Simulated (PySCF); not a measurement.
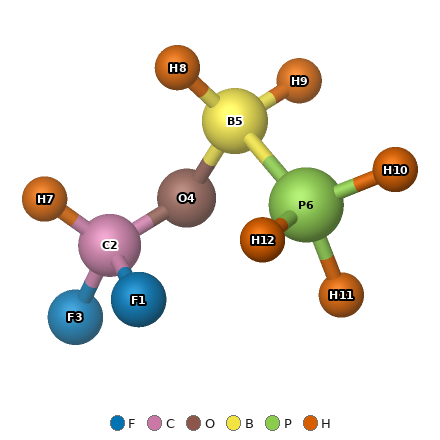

CH₆BF₂OP, SMILES FC(F)O[BH2-][PH3+]. Vertical core-electron binding energies by ΔSCF (SCAN, pcX-2 on the ionised atom, pcseg-1 elsewhere, spin-free X2C; PySCF, at a GFN2-xTB geometry (no frequency check)), gas phase, against the vacuum level. One atom of each kind was ionised; within a panel, areas follow the number of like atoms and 2j + 1 (2p levels are split by first-order spin-orbit coupling, an approximation), each panel is scaled alone, Gaussians of 0.6 eV full width. Only the regions named are shown.

Question: Predict the P 2p and B 1s photoelectron lines.

Answer:
```
  level  atoms  binding energy (eV)
P 2p1/2     P6                139.3
P 2p3/2     P6                138.4
   B 1s     B5                195.6
```

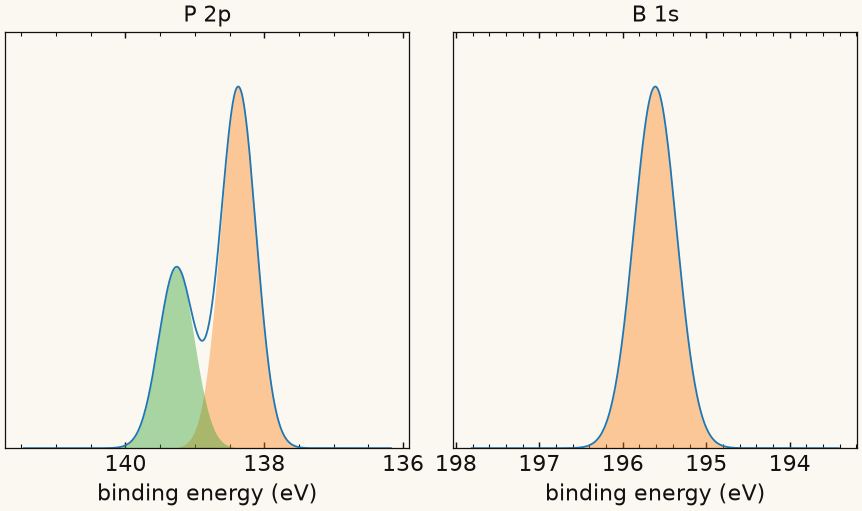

Note: one conformer of a flexible molecule; the tight-binding geometry is rougher than a DFT one and adds to the error.

Time and hardware: the PySCF run behind this (12 atoms in its input) needed 96 s of wall time on one thread of Arm Neoverse N1, with a peak memory of 0.63 GiB. The host was shared with other jobs.
